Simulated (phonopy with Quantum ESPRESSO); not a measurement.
# Atomic motion in the optical modes of InH₃

InH₃ (space group Pm3̄m, No. 221). Drawn are two of the zone-centre modes. The arrows give direction and relative size of each atom's displacement. Modes computed with LDA in Quantum ESPRESSO and phonopy from the forces in 1 × 1 × 1 supercells with displaced atoms (10 × 10 × 10 k-points for the unit cell).

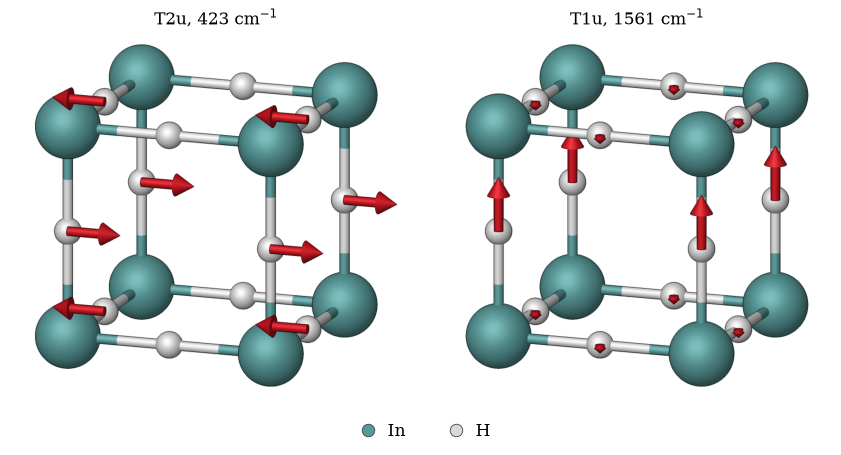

The T2u mode at 423 cm⁻¹ is threefold, so the motion can also point elsewhere; in it only H atoms move. The T1u mode at 1561 cm⁻¹ is threefold, so the motion can also point elsewhere; in it only H atoms move.

This is a hypothetical crystal: its structure was drawn up for calculations, not measured.

Cost of the run (Quantum ESPRESSO, forces on displaced supercells, LDA, InH3, 4 atoms, k-mesh 10×10×10, supercell 1×1×1): 38 s of wall time on 2 threads of Intel Xeon Platinum 8559C (Emerald Rapids), shared host.

[This study's Quantum ESPRESSO runs used version 7.5.]
